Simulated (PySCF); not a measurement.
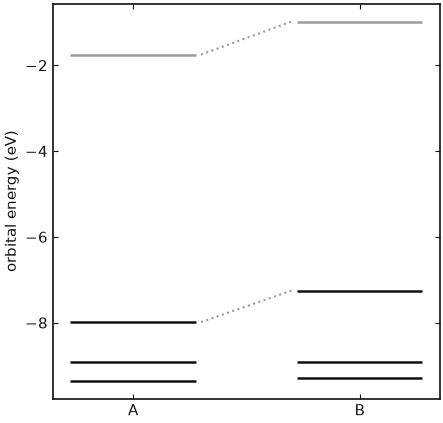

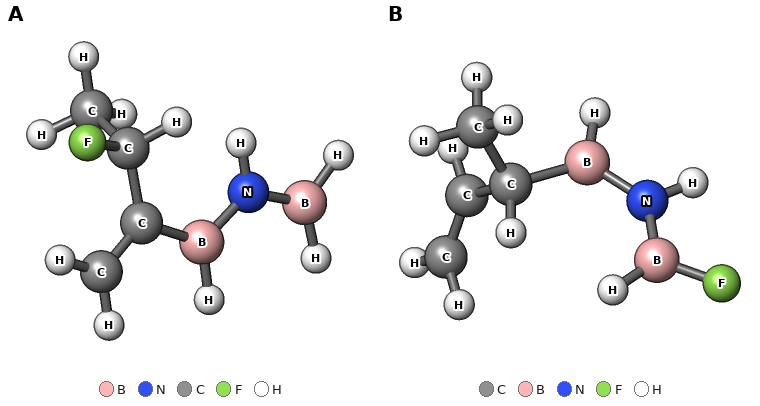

Related molecules: A is C₄H₁₀B₂FN, SMILES BNBC(=C)[C@@H](C)F; B is C₄H₁₀B₂FN, SMILES C=C[C@H](C)BNBF. Frontier orbital energies, PBE0/def2-SVPD with PySCF, at a GFN2-xTB geometry (no frequency check); drawn are at most three filled levels and, in grey, the LUMO with any level within 0.03 eV of it; dotted lines join the HOMOs and the LUMOs.

> What does the change do to the frontier levels?

From A to B the HOMO rises by 0.74 eV and the LUMO rises by 0.77 eV, so the separation goes from 6.24 to 6.27 eV.

Limits of at least one run: one conformer of a flexible molecule; the tight-binding geometry is rougher than a DFT one and adds to the error.

Cost: of two timed runs behind this (TDDFT PBE0/def2-SVPD; inputs of 18 atoms), the shorter took 56 s of wall time and the longer 64 s, on one thread of Arm Neoverse V2. The hosts were shared, so the times are rough.
